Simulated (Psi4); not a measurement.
# GaH2O2F (SMILES [OH][Ga]([OH])[F]): TPSSh/6-31G(d) (spherical functions)

Aim: the vertical singlet–triplet gap of GaH2O2F at TPSSh/6-31G* (spherical functions), from 2 runs. 

The calculation is run with Psi4 1.11.

1 further run of the same task is left out (set aside as unsound or not needed). Runs told in other sessions of the task aren't counted.

### Step 1. The molecule

GaH2O2F: 6 atoms, total charge 0, spin state singlet. As SMILES, `[OH][Ga]([OH])[F]`. Geometry: relaxed at PBE0-D4/def2-TZVP. This is one conformer, not always the lowest.

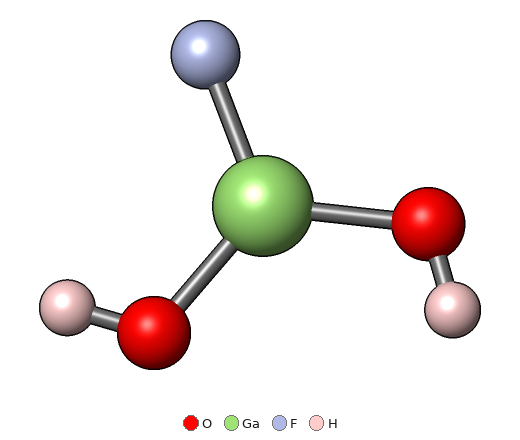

Viewed from a chosen angle; oxygen red, gallium green, fluorine light blue, hydrogen pink.

### Step 2. Energy and forces at TPSSh/6-31G(d) (spherical functions)

fgah2o2.xyz reads:

```xyz
6
FGaH2O2
O     -0.297200     1.351000    -0.574800
Ga    -0.068200    -0.342400    -0.117600
O      0.794400    -0.842300     1.335300
F     -0.722600    -1.588800    -1.144800
H     -0.788800     1.459000    -1.392800
H      1.124200    -0.100400     1.848500
```

fgah2o2.py reads:

```python
import psi4

psi4.set_memory(2200000000)
psi4.set_num_threads(1)
psi4.set_output_file('run.log', False)

with open('fgah2o2.xyz') as f:
    atoms = ''.join(f.readlines()[2:])
geom = psi4.geometry('0 1\n' + atoms + 'symmetry c1')

psi4.set_options(dict(puream=True, e_convergence=1e-09, d_convergence=1e-08, scf_type='pk', dft_radial_points=99, dft_spherical_points=590))

e, wfn = psi4.gradient("tpssh/6-31G*", return_wfn=True)
psi4.oeprop(wfn, "LOWDIN_CHARGES", "MAYER_INDICES", "MULLIKEN_CHARGES")
print('gradient / Eh bohr^-1')
print(e.np.round(6))
print(f'energy = {wfn.energy():.10f} Eh')
```

Started as:

```
$ python fgah2o2.py
```

run.log:

```text
[ 0.00259443  0.00286274  0.00414994]
 [-0.00096321  0.01397963 -0.00222468]
 [ 0.00127438  0.00291796  0.00198217]
 [ 0.0062199   0.00081431  0.01026175]
 [-0.00322409 -0.01049826 -0.00486564]]

    h
    h
    h

    -----------------------------------------------------------------------

    Memory:     2.0 GiB
    Threads:    1
                ecpint, einsums, f̶o̶r̶t̶e̶, gauxc, gcp, g̶d̶m̶a̶, geometric, g̶p̶u̶_̶d̶f̶c̶c̶,
                i̶n̶t̶e̶g̶r̶a̶t̶o̶r̶x̶x̶, i̶p̶i̶, libefp, m̶d̶i̶, m̶p̶2̶d̶, m̶r̶c̶c̶, ooo,
                o̶p̶e̶n̶f̶e̶r̶m̶i̶o̶n̶p̶s̶i̶4̶, pcmsolver, p̶s̶i̶4̶f̶o̶c̶k̶c̶i̶, p̶s̶i̶x̶a̶s̶,
                p̶y̶e̶i̶n̶s̶u̶m̶s̶, r̶e̶s̶p̶, s̶i̶m̶i̶n̶t̶, s̶n̶s̶m̶p̶2̶,
                v̶2̶r̶d̶m̶_̶c̶a̶s̶s̶c̶f̶

gradient() will perform analytic gradient computation.

   => Loading Basis Set <=

    Name: 6-31G*
    Role: ORBITAL
    Keyword: BASIS

         ---------------------------------------------------------
                                   SCF
                              RKS Reference
                        1 Threads,   2098 MiB Core
         ---------------------------------------------------------

  ==> Geometry <==

    Molecular point group: c1
    Full point group: C1

    Geometry (in Angstrom), charge = 0, multiplicity = 1:

       Center              X                  Y                   Z               Mass
    ------------   -----------------  -----------------  -----------------  -----------------
         O           -0.214051312974     1.714152076786    -0.433475487294    15.994914619570
         GA           0.014948687026     0.020752076786     0.023724512706    68.925573500000
         O            0.877548687026    -0.479147923214     1.476624512706    15.994914619570
         F           -0.639451312974    -1.225647923214    -1.003475487294    18.998403162730
         H           -0.705651312974     1.822152076786    -1.251475487294     1.007825032230
         H            1.207348687026     0.262752076786     1.989824512706     1.007825032230

  Running in c1 symmetry.

  Rotational constants: A =      0.20421  B =      0.19710  C =      0.10030 [cm^-1]
  Rotational constants: A =   6122.05306  B =   5908.83361  C =   3006.77701 [MHz]
  Nuclear repulsion =  297.914371308642558

  Charge       = 0
  Multiplicity = 1
  Electrons    = 58
  Nalpha       = 29
  Nbeta        = 29

  ==> Algorithm <==

  SCF Algorithm Type is PK.
  DIIS enabled.
  MOM disabled.
  Fractional occupation disabled.
  Guess Type is SAD.
  Energy threshold   = 1.00e-09
  Density threshold  = 1.00e-08
  Integral threshold = 1.00e-12

  ==> Primary Basis <==

  Basis Set: 6-31G*
    Blend: 6-31G*
    Number of shells: 34
    Number of basis functions: 78
    Number of Cartesian functions: 84
    Spherical Harmonics?: true
    Max angular momentum: 2

  ==> DFT Potential <==

   => LibXC <=

    Version 7.1.2

   => Composite Functional: TPSSH <=

    TPSSh Hyb-GGA Exchange-Correlation Functional

    Deriv               =              1
    GGA                 =           TRUE
    Meta                =           TRUE

    Exchange Hybrid     =           TRUE
    MP2 Hybrid          =          FALSE

   => Exchange Functionals <=

    0.9000   Tao, Perdew, Staroverov & Scuseria

   => Exact (HF) Exchange <=

    0.1000               HF

   => Correlation Functionals <=

    1.0000   Tao, Perdew, Staroverov & Scuseria

   => LibXC Density Thresholds  <==

    XC_HYB_MGGA_XC_TPSSH:  1.00E-15

   => Molecular Quadrature <=

    Radial Scheme          =       TREUTLER
    Pruning Scheme         =           NONE
    Nuclear Scheme         =       TREUTLER

    Blocking Scheme        =         OCTREE
    BS radius alpha        =              1
    Pruning alpha          =              1
    Radial Points          =             99
    Spherical Points       =            590
    Total Points           =         337321
    Total Blocks           =           2469
    Max Points             =            256
    Max Functions          =             76
    Weights Tolerance      =       1.00E-15

  ==> Integral Setup <==

  Using in-core PK algorithm.
   Calculation information:
      Number of atoms:                   6
      Number of AO shells:              34
      Number of primitives:             96
      Number of atomic orbitals:        84
      Number of basis functions:        78

      Integral cutoff                 1.00e-12
      Number of threads:                 1

  Performing in-core PK
  Using 9495642 doubles for integral storage.
  We computed 157840 shell quartets total.
  Whereas there are 177310 unique shell quartets.

  ==> DiskJK: Disk-Based J/K Matrices <==

    J tasked:                  Yes
    K tasked:                  Yes
    wK tasked:                  No
    Memory [MiB]:              282
    Schwarz Cutoff:          1E-12

  Cached 50.0% of DFT collocation blocks in 0.679 [GiB].

  Minimum eigenvalue in the overlap matrix is 1.7816309202E-02.
  Reciprocal condition number of the overlap matrix is 4.7408145508E-03.
    Using symmetric orthogonalization.

  ==> Pre-Iterations <==

  SCF Guess: Superposition of Atomic Densities via on-the-fly atomic UHF (no occupation information).

   -------------------------
    Irrep   Nso     Nmo
   -------------------------
     A         78      78
   -------------------------
    Total      78      78
   -------------------------

  ==> Iterations <==

                        Total Energy        Delta E     RMS |[F,P]|

   @RKS iter SAD: -2172.60442622446271   -2.17260e+03   0.00000e+00
   @RKS iter   1: -2174.22375837334084   -1.61933e+00   3.86865e-02 DIIS/ADIIS
   @RKS iter   2: -2129.87015183590074    4.43536e+01   1.08355e-01 ADIIS
   @RKS iter   3: -2174.05101279428754   -4.41809e+01   4.49449e-02 DIIS/ADIIS
   @RKS iter   4: -2176.09357225135454   -2.04256e+00   2.70687e-03 DIIS/ADIIS
   @RKS iter   5: -2176.06921508419873    2.43572e-02   4.23944e-03 DIIS/ADIIS
   @RKS iter   6: -2176.10990919821097   -4.06941e-02   3.51069e-04 DIIS/ADIIS
   @RKS iter   7: -2176.11010473523220   -1.95537e-04   1.72065e-04 DIIS/ADIIS
   @RKS iter   8: -2176.11017079217891   -6.60569e-05   4.14401e-05 DIIS
   @RKS iter   9: -2176.11017397252454   -3.18035e-06   1.90444e-05 DIIS
   @RKS iter  10: -2176.11017480505143   -8.32527e-07   1.30311e-06 DIIS
   @RKS iter  11: -2176.11017480760665   -2.55523e-09   2.01232e-07 DIIS
   @RKS iter  12: -2176.11017480766350   -5.68434e-11   2.81446e-08 DIIS
   @RKS iter  13: -2176.11017480766850   -5.00222e-12   2.71427e-09 DIIS
  Energy and wave function converged.

  ==> Post-Iterations <==

   Electrons on quadrature grid:
      Ntotal   =   58.0000008271 ; deviation = 8.271e-07

    Orbital Energies [Eh]
    ---------------------

    Doubly Occupied:

       1A   -372.319480     2A    -45.784573     3A    -40.514691
       4A    -40.509198     5A    -40.508668     6A    -24.576098
       7A    -19.085425     8A    -19.085006     9A     -5.491882
      10A     -3.776243    11A     -3.766479    12A     -3.765236
      13A     -1.107118    14A     -0.983934    15A     -0.976817
      16A     -0.818471    17A     -0.817637    18A     -0.816057
      19A     -0.807630    20A     -0.805653    21A     -0.504861
      22A     -0.471817    23A     -0.413826    24A     -0.362311
      25A     -0.358651    26A     -0.344169    27A     -0.320913
      28A     -0.315396    29A     -0.296882

    Virtual:

      30A     -0.061976    31A     -0.008605    32A      0.038072
      33A      0.055021    34A      0.117969    35A      0.128206
      36A      0.155949    37A      0.159246    38A      0.239856
      39A      0.263250    40A      0.454051    41A      0.467431
      42A      0.527355    43A      0.680785    44A      0.695085
      45A      0.889531    46A      0.924175    47A      0.939426
      48A      0.975930    49A      0.990584    50A      1.038005
      51A      1.126898    52A      1.191446    53A      1.293613
      54A      1.329614    55A      1.361470    56A      1.489945
      57A      1.558073    58A      1.722339    59A      1.726536
      60A      1.732939    61A      1.753746    62A      1.820610
      63A      1.832579    64A      1.854076    65A      1.970947
      66A      1.978559    67A      1.981886    68A      2.092901
      69A      2.158338    70A      2.267831    71A      2.352732
      72A      2.471235    73A      2.493070    74A      2.818539
      75A      2.831370    76A      3.045430    77A      3.123760
      78A      3.203210

    Final Occupation by Irrep:
              A
    DOCC [    29 ]
    NA   [    29 ]
    NB   [    29 ]

  @RKS Final Energy: -2176.11017480766850

   => Energetics <=

    Nuclear Repulsion Energy =            297.9143713086425578
    One-Electron Energy =               -3625.1705024196917293
    Two-Electron Energy =                1244.5881374219479767
    DFT Exchange-Correlation Energy =     -93.4421811185671061
    Empirical Dispersion Energy =           0.0000000000000000
    VV10 Nonlocal Energy =                  0.0000000000000000
    Total Energy =                      -2176.1101748076684999

Computation Completed

Properties will be evaluated at   0.000000,   0.000000,   0.000000 [a0]

Properties computed using the SCF density matrix

 Multipole Moments:

 ------------------------------------------------------------------------------------
     Multipole            Electronic (a.u.)      Nuclear  (a.u.)        Total (a.u.)
 ------------------------------------------------------------------------------------

 L = 1.  Multiply by 2.5417464519 to convert [e a0] to [Debye]
 Dipole X            :         -0.9523715            0.9789232            0.0265517
 Dipole Y            :         -2.2199679            2.9808926            0.7609248
 Dipole Z            :         -1.4784023            1.4885783            0.0101761
 Magnitude           :                                                    0.7614559

 ------------------------------------------------------------------------------------

	total time  =         19 seconds =       0.32 minutes

         ------------------------------------------------------------
                                   SCF GRAD
         ------------------------------------------------------------

  ==> Geometry <==

    Molecular point group: c1
    Full point group: C1

    Geometry (in Angstrom), charge = 0, multiplicity = 1:

       Center              X                  Y                   Z               Mass
    ------------   -----------------  -----------------  -----------------  -----------------
         O           -0.214051312974     1.714152076786    -0.433475487294    15.994914619570
         GA           0.014948687026     0.020752076786     0.023724512706    68.925573500000
         O            0.877548687026    -0.479147923214     1.476624512706    15.994914619570
         F           -0.639451312974    -1.225647923214    -1.003475487294    18.998403162730
         H           -0.705651312974     1.822152076786    -1.251475487294     1.007825032230
         H            1.207348687026     0.262752076786     1.989824512706     1.007825032230

  Nuclear repulsion =  297.914371308642558

  ==> Basis Set <==

  Basis Set: 6-31G*
    Blend: 6-31G*
    Number of shells: 34
    Number of basis functions: 78
    Number of Cartesian functions: 84
    Spherical Harmonics?: true
    Max angular momentum: 2

  ==> DirectJKGrad: Integral-Direct SCF Gradients <==

    Gradient:                    1
    J tasked:                  Yes
    K tasked:                  Yes
    wK tasked:                  No
    Integrals threads:           1
    Schwarz Cutoff:          1E-12

  ==> DFT Potential <==

   => LibXC <=

    Version 7.1.2

   => Composite Functional: TPSSH <=

    TPSSh Hyb-GGA Exchange-Correlation Functional

    Deriv               =              1
    GGA                 =           TRUE
    Meta                =           TRUE

    Exchange Hybrid     =           TRUE
    MP2 Hybrid          =          FALSE

   => Exchange Functionals <=

    0.9000   Tao, Perdew, Staroverov & Scuseria

   => Exact (HF) Exchange <=

    0.1000               HF

   => Correlation Functionals <=

    1.0000   Tao, Perdew, Staroverov & Scuseria

   => LibXC Density Thresholds  <==

    XC_HYB_MGGA_XC_TPSSH:  1.00E-15

   => Molecular Quadrature <=

    Radial Scheme          =       TREUTLER
    Pruning Scheme         =           NONE
    Nuclear Scheme         =       TREUTLER

    Blocking Scheme        =         OCTREE
    BS radius alpha        =              1
    Pruning alpha          =              1
    Radial Points          =             99
    Spherical Points       =            590
    Total Points           =         337321
    Total Blocks           =           2469
    Max Points             =            256
    Max Functions          =             76
    Weights Tolerance      =       1.00E-15

  -Total Gradient:
     Atom            X                  Y                   Z
    ------   -----------------  -----------------  -----------------
       1       -0.005879428809    -0.010090220430    -0.009266321030
       2        0.002594432751     0.002862742793     0.004149942148
       3       -0.000963207639     0.013979627903    -0.002224684260
       4        0.001274382901     0.002917960355     0.001982167721
       5        0.006219899095     0.000814313208     0.010261749000
       6       -0.003224087204    -0.010498261595    -0.004865641889

	total time  =          4 seconds =       0.07 minutes

Properties will be evaluated at   0.000000,   0.000000,   0.000000 [a0]
OEProp: No title given, name of density matrix used for the following properties is 'SCF density'
  Mulliken Charges: (a.u.)
   Center  Symbol    Alpha    Beta     Spin     Total
       1     O     4.35142  4.35142  0.00000 -0.70284
       2    GA    15.02812 15.02812  0.00000  0.94377
       3     O     4.34813  4.34813  0.00000 -0.69626
       4     F     4.71272  4.71272  0.00000 -0.42545
       5     H     0.27991  0.27991  0.00000  0.44017
       6     H     0.27970  0.27970  0.00000  0.44060

   Total alpha = 29.00000, Total beta = 29.00000, Total charge =  0.00000

  Lowdin Charges: (a.u.)
   Center  Symbol    Alpha    Beta     Spin     Total
       1     O     4.23010  4.23010  0.00000 -0.46020
       2    GA    15.27735 15.27735  0.00000  0.44530
       3     O     4.22527  4.22527  0.00000 -0.45054
       4     F     4.61313  4.61313  0.00000 -0.22625
       5     H     0.32734  0.32734  0.00000  0.34532
       6     H     0.32681  0.32681  0.00000  0.34638

  Total alpha = 29.00000, Total beta = 29.00000, Total charge =  0.00000

  Mayer Bond Indices:

  Irrep: 1 Size: 6 x 6

                 1                   2                   3                   4                   5

    1     0.00000000000000     1.10221992338922     0.03369633200619     0.03286794045928     0.74411659705217
    2     1.10221992338922     0.00000000000000     1.12063834416005     0.95119804107764     0.01785779138935
    3     0.03369633200619     1.12063834416005     0.00000000000000     0.02308417484843     0.00226080087625
    4     0.03286794045928     0.95119804107764     0.02308417484843     0.00000000000000    -0.00049024517038
    5     0.74411659705217     0.01785779138935     0.00226080087625    -0.00049024517038     0.00000000000000
    6     0.00017966912347     0.01786985406955     0.74433503882267     0.00093530616993    -0.00031470429962

                 6

    1     0.00017966912347
    2     0.01786985406955
    3     0.74433503882267
    4     0.00093530616993
    5    -0.00031470429962
    6     0.00000000000000

  Atomic Valences:

 #  #
 Irrep: 1
      1:    1.913080462030322
      2:    3.209783954085816
      3:    1.924014690713592
      4:    1.007595217384898
      5:    0.763430239847769
      6:    0.763005163886007
```

Standard output:

```text
gradient / Eh bohr^-1
[[-0.005879 -0.01009  -0.009266]
 [ 0.002594  0.002863  0.00415 ]
 [-0.000963  0.01398  -0.002225]
 [ 0.001274  0.002918  0.001982]
 [ 0.00622   0.000814  0.010262]
 [-0.003224 -0.010498 -0.004866]]
energy = -2176.1101748077 Eh
```

It took 24 s on 1 thread of Intel Xeon 6975P-C (Granite Rapids), shared host; peak memory 1 GiB.

(Part 1 of 2 ends here.)
